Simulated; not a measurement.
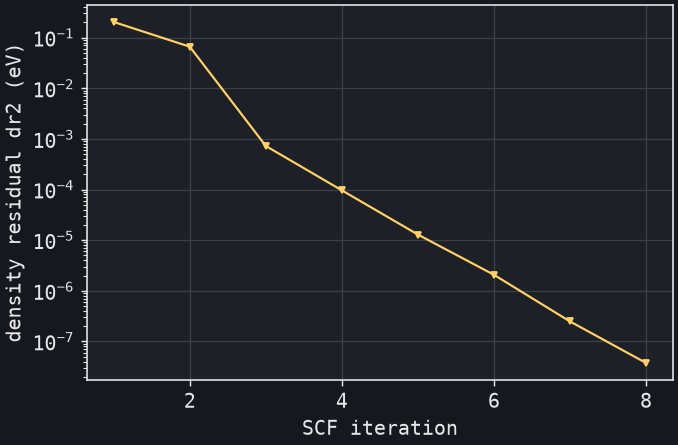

The plot shows the SCF iterations of a calculation: density residual dr2. The starting density is a sum of atomic densities corrected by a trained network.

TiCrB₄ (6 atoms in the cell), run with an electronic-structure code.

```
crystal:
  lattice:
    - [3.4873494929, 0.0, 0.0]
    - [-1.7436747464, 3.0201332528, 0.0]
    - [0.0, 0.0, 5.9048475986]
  atoms:
    - { symbol: Ti, position: [0.0, 0.0, 0.5651891957] }
    - { symbol: Cr, position: [0.6666666667, 0.3333333333, 0.2507033353] }
    - { symbol: B, position: [0.0, 0.0, 0.1747290879] }
    - { symbol: B, position: [0.83212672, 0.16787328, 0.9242781437] }
    - { symbol: B, position: [0.83212672, 0.66425344, 0.9242781437] }
    - { symbol: B, position: [0.33574656, 0.16787328, 0.9242781437] }
basis:
  ecutwfc: 420
kpoints:
  mp_grid: { grid: [12, 12, 6] }
hamiltonian:
  xc: pbe
scf:
  occupations: { method: gaussian, width: 1.0 }
  max_iter: 60
output:
  forces: true
  eigenvalues: true
  stress: true
```

Run as:
```bash
dft run input.yaml --threads 1 --pin off --max-ram 2560MiB --backend cpu --events-out ev --progress --plain --runs-dir out
```

### How did this run end?

The run converged; it took 8 iterations. The residual falls at every step. From the first spectrum the program read the system as a metal and chose the Kerker preconditioner.

### What is the residual at the start and at the end?

It starts near 0.2 and ends near 4 × 10⁻⁸ eV.

### Is anything amiss with this input?

The input holds a fault (a smearing of electronvolts). The SCF closed all the same, which doesn't make the results meaningful for the real system.

Timing: the run behind this (6 atoms in its input) took 12 s of wall time on one thread of Intel Xeon at 2.7 GHz, with a peak memory of 0.44 GiB. The host was shared, so the time is rough. The program was a development build.
